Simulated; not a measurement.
**Single-point calculation, with input and output: LiF**

LiF (Fm-3m, 2 atoms in the cell), set up with DFT, PBE, all-electron LAPW.

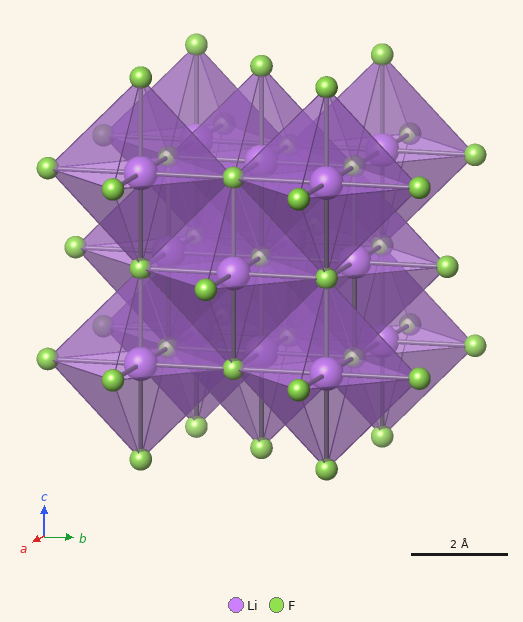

*The input geometry (polyhedral view of the cell 4 times as large as that of the calculation, set on its symmetry axes, seen slightly off an axis; polyhedra are completed across the faces of the cell).*

## The input
```yaml
crystal:
  lattice:
    - [0.0, 2.0340519226, 2.0340519226]
    - [2.0340519226, 0.0, 2.0340519226]
    - [2.0340519226, 2.0340519226, 0.0]
  atoms:
    - { symbol: LIx, position: [0.0, 0.0, 0.0] }
    - { symbol: F, position: [0.5, 0.5, 0.5] }
kpoints:
  mp_grid: { grid: [14, 14, 14] }
  band_path:
    path:
      - [0.0, 0.0, 0.0]
      - [0.5, 0.0, 0.5]
      - [0.625, 0.25, 0.625]
      - [0.375, 0.375, 0.75]
      - [0.0, 0.0, 0.0]
      - [0.5, 0.5, 0.5]
      - [0.5, 0.25, 0.75]
      - [0.5, 0.0, 0.5]
    npoints: 5
scf:
  occupations: { method: fermi_dirac, width: 0.03 }
  max_iter: 50
hamiltonian:
  xc: pbe
  pseudopotentials:
    kind: all_electron
    lapw: { basis_error: 0.0005 }
    relativity: none
output:
  forces: true
  stress: true
  eigenvalues: true
```

Run as:
```bash
dft run input.yaml --threads 1 --pin off --max-ram 2048MiB --backend cpu --events-out ev --progress --plain --runs-dir out
```

## The program's output
```
Error: YAML parse error: error: line 7 column 17: `LIx` is not an element symbol (H … Og, case-exact)
 --> <input>:7:17
  |
5 |     - [2.0340519226, 2.0340519226, 0.0]
6 |   atoms:
7 |     - { symbol: LIx, position: [0.0, 0.0, 0.0] }
  |                 ^ `LIx` is not an element symbol (H … Og, case-exact)
8 |     - { symbol: F, position: [0.5, 0.5, 0.5] }
9 | kpoints:
  |
```

## What the run reported

| quantity | value |
| --- | --- |
| outcome | refused by the program |
| space group (tolerance 0.01 Å) | Fm-3m (225) |
| hardware | 1 CPU thread, shared host |

## What went wrong

This input holds a deliberate fault: an unknown element (`crystal.atoms[0].symbol`). The program refused the input: “YAML parse error: error: line 7 column 17: `LIx` is not an element symbol (H … Og, case-exact) --> <input>:7:17 | 5 | - [2.0340519226, 2.0340519226, 0.0] 6 | atoms: 7 | - { symbol: LIx, position: [0.0, 0.0, 0.0] } | ^ `LIx` is not an element symbol (H … Og, case-exact) 8 | - { symbol: F, position: [0.5, 0.5, 0.5] } 9 …”

Run time: the run behind this (2 atoms in its input) lasted 0.01 s of wall time on one thread (processor not recorded). The program was a development build.
